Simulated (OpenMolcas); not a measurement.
**Run report: Ra⁺, multiconfigurational calculation**

System: Ra⁺.
Method: state-averaged XMS-CASPT2, IPEA shift 0.25, imaginary shift 0.1 hartree, closed shells 6s 6p correlated, active space 1 electron in the shells 6d 7s 7p, basis ANO-RCC-VTZP, DKH2 scalar Hamiltonian, spin-orbit coupling by RASSI with atomic mean-field integrals (OpenMolcas).

### Input
```
&GATEWAY
Coord
1

Ra 0.0 0.0 0.0
Basis=ANO-RCC-VTZP
Group=XYZ
NoMove
AngMom=0.0 0.0 0.0
AMFI
&SEWARD
&RASSCF
FileOrb=start.orb
Symmetry=1
Spin=2
nActEl=1 0 0
Inactive=21 22
Ras2=6 3
CIRoot=6 6 1
SDav=6
CIMx=300
Iter=120 100
PrWF=0.3
OrbListing=Nothing
MaxOrb=0
Atom
>>> COPY $Project.JobIph JOB001
&RASSCF
FileOrb=start.orb
Symmetry=2
Spin=2
nActEl=1 0 0
Inactive=21 22
Ras2=6 3
CIRoot=3 3 1
SDav=3
CIMx=300
Iter=120 100
PrWF=0.3
OrbListing=Nothing
MaxOrb=0
Atom
>>> COPY $Project.JobIph JOB002
&RASSI
NrOfJobIphs=2 6 3
1 2 3 4 5 6
1 2 3
IphNames
JOB001
JOB002
EJob
SpinOrbit
DIPRint=1.0
SOCoupling=1000.0
Subsets=2
MEES
Property=10
'ANGMOM' 1 'ANGMOM' 2 'ANGMOM' 3 'MLTPL  1' 1 'MLTPL  1' 2 'MLTPL  1' 3
'AMFI' 1 'AMFI' 2 'AMFI' 3 'MLTPL  2' 6
SOProperty=3
'ANGMOM' 1 'ANGMOM' 2 'ANGMOM' 3
>>> COPY JOB001 $Project.JobIph
&CASPT2
XMultistate=6 1 2 3 4 5 6
Frozen=20 19
IPEA=0.25
Imaginary=0.1
MaxIter=60
WThr=0.0 0.3 0.05
PrWF=0.5
NoMix
>>> COPY JOB002 $Project.JobIph
&CASPT2
XMultistate=3 1 2 3
Frozen=20 19
IPEA=0.25
Imaginary=0.1
MaxIter=60
WThr=0.0 0.3 0.05
PrWF=0.5
NoMix
```

The file start.orb holds starting orbitals from an earlier step. A driver script formed the levels outside the program, from RASSI's spin-orbit matrix and the CASPT2 energies (for multi-state variants, the effective Hamiltonian), averaged over the components of each term or state. The log and the time are those of the CASPT2 step.

Hardware: 1 CPU thread, shared host.

### Output (extracts)
```
--- CASPT2 ---
Orbital specifications:
      -----------------------

      Symmetry species                           1   2
                                                ag  au
      Frozen orbitals                           20  19
      Inactive orbitals                          1   3
      Active orbitals                            6   3
      Secondary orbitals                        25  20
      Deleted orbitals                           0   0
      Number of basis functions                 52  45
Type of calculation                        XMS-CASPT2
      Fock operator                              state-average
      IPEA shift                                 0.25
      Real shift                                 0.00
      Imaginary shift                            0.10
      The input orbitals will be transformed to quasi-canonical
      The input states will be rotated to diagonalize the Fock operator
Reference energy:      -24947.6095002787
      E2 (Non-variational):      -0.1532329247
      Shift correction:          -0.0002636544
      E2 (Variational):          -0.1534965791
      Total energy:          -24947.7629968578
      Residual norm:              0.0000001816
      Reference weight:           0.94451
      Contributions to the CASPT2 correlation energy
      Active & Virtual Only:         -0.0000000000
      One Inactive Excited:          -0.0206183092
      Two Inactive Excited:          -0.1326146155
Reference energy:      -24947.5458360654
      E2 (Non-variational):      -0.1531930033
      Shift correction:          -0.0002661014
      E2 (Variational):          -0.1534591047
      Total energy:          -24947.6992951700
      Residual norm:              0.0000001950
      Reference weight:           0.94421
      Contributions to the CASPT2 correlation energy
      Active & Virtual Only:         -0.0000000000
      One Inactive Excited:          -0.0254299249
      Two Inactive Excited:          -0.1277630784
::    XMS-CASPT2 Root  1     Total energy: -24947.76299686
::    XMS-CASPT2 Root  2     Total energy: -24947.69929517
::    XMS-CASPT2 Root  3     Total energy: -24947.69929129
::    XMS-CASPT2 Root  4     Total energy: -24947.69929030
::    XMS-CASPT2 Root  5     Total energy: -24947.69921512
::    XMS-CASPT2 Root  6     Total energy: -24947.69921510
--- CASPT2 ---
Orbital specifications:
      -----------------------

      Symmetry species                           1   2
                                                ag  au
      Frozen orbitals                           20  19
      Inactive orbitals                          1   3
      Active orbitals                            6   3
      Secondary orbitals                        25  20
      Deleted orbitals                           0   0
      Number of basis functions                 52  45
Type of calculation                        XMS-CASPT2
      Fock operator                              state-average
      IPEA shift                                 0.25
      Real shift                                 0.00
      Imaginary shift                            0.10
      The input orbitals will be transformed to quasi-canonical
      The input states will be rotated to diagonalize the Fock operator
Reference energy:      -24947.5093304028
      E2 (Non-variational):      -0.1418306259
      Shift correction:          -0.0002262550
      E2 (Variational):          -0.1420568810
      Total energy:          -24947.6513872837
      Residual norm:              0.0000000374
      Reference weight:           0.94999
      Contributions to the CASPT2 correlation energy
      Active & Virtual Only:         -0.0000000000
      One Inactive Excited:          -0.0100526724
      Two Inactive Excited:          -0.1317779535
Reference energy:      -24947.5093304028
      E2 (Non-variational):      -0.1418306465
      Shift correction:          -0.0002262556
      E2 (Variational):          -0.1420569021
      Total energy:          -24947.6513873049
      Residual norm:              0.0000000374
      Reference weight:           0.94999
      Contributions to the CASPT2 correlation energy
      Active & Virtual Only:         -0.0000000000
      One Inactive Excited:          -0.0100526930
      Two Inactive Excited:          -0.1317779535
::    XMS-CASPT2 Root  1     Total energy: -24947.65139828
::    XMS-CASPT2 Root  2     Total energy: -24947.65138731
::    XMS-CASPT2 Root  3     Total energy: -24947.65138728
```

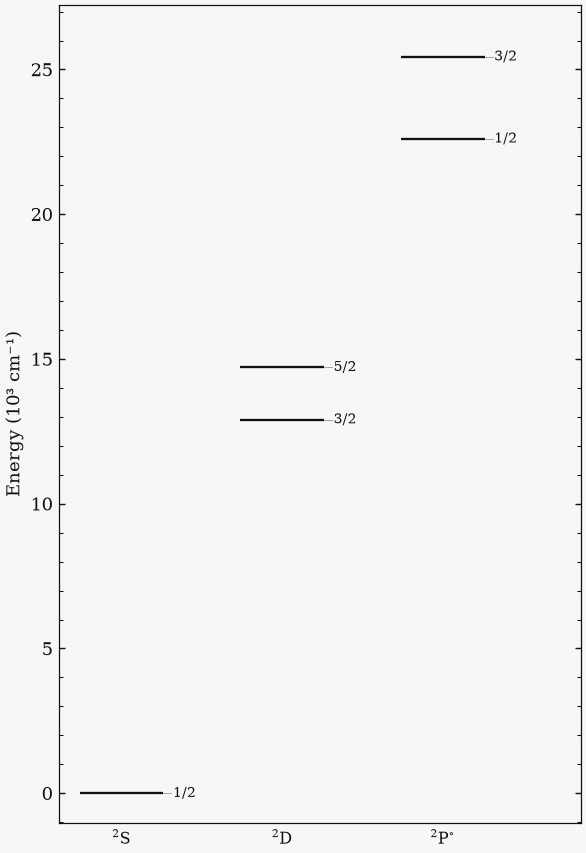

*Level diagram of Ra II (Ra⁺).*

The lowest level is 7s ²S₁/₂. The first excited level, 6d ²D₃/₂, lies at 12,900 cm⁻¹. Among those computed, the lowest level of opposite parity, 7p ²P°₁/₂, is at 22,600 cm⁻¹. The leading LS term holds 100 % of a level on average. The ground level has g = 2.002.

| Configuration | Level | E (cm⁻¹) | LS purity (%) |
| --- | --- | --- | --- |
| 7s | ²S₁/₂ | 0 | 100 |
| 6d | ²D₃/₂ | 12,900 | 100 |
| 6d | ²D₅/₂ | 14,710 | 100 |
| 7p | ²P°₁/₂ | 22,610 | 100 |
| 7p | ²P°₃/₂ | 25,440 | 100 |

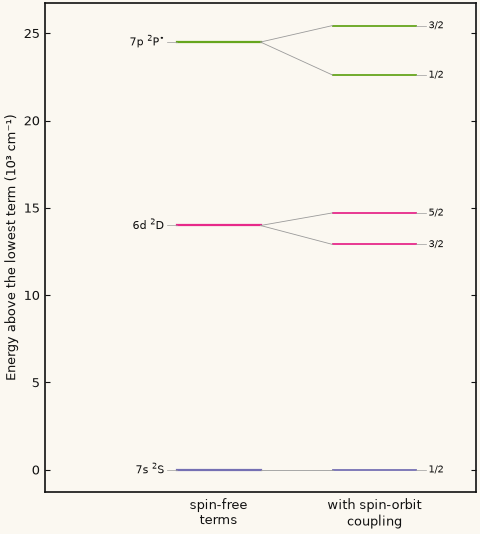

*Terms of Ra II (Ra⁺) without and with spin-orbit coupling; numbers at the right are J.*

7s ²S (at 0) gives the one level J = 1/2; 6d ²D (at 14,000 cm⁻¹) splits over 1,810 cm⁻¹ into J = 3/2, 5/2 from the bottom up (normal); 7p ²P° (at 24,500 cm⁻¹) splits over 2,830 cm⁻¹ into J = 1/2, 3/2 from the bottom up (normal). The ground level lies 0 below the lowest term.

### Results in brief

| quantity | value |
| --- | --- |
| outcome | converged |
| lowest level | 7s ²S₁/₂ |
| first excited level | 6d ²D₃/₂, 12,904 cm⁻¹ (measured: 12,084) |
| energy of the lowest spin-free term | −24947.76300 hartree |
| energy of the lowest spin-orbit level | −24947.76300 hartree |
| CASPT2 correlation energy | −0.1535 hartree |
| largest spread among components of a term | 17.6 cm⁻¹ |
| lowest reference weight | 0.944 |
| wall time | 2.4 s |

### Remarks

Caveats: only configurations of the active space are included.
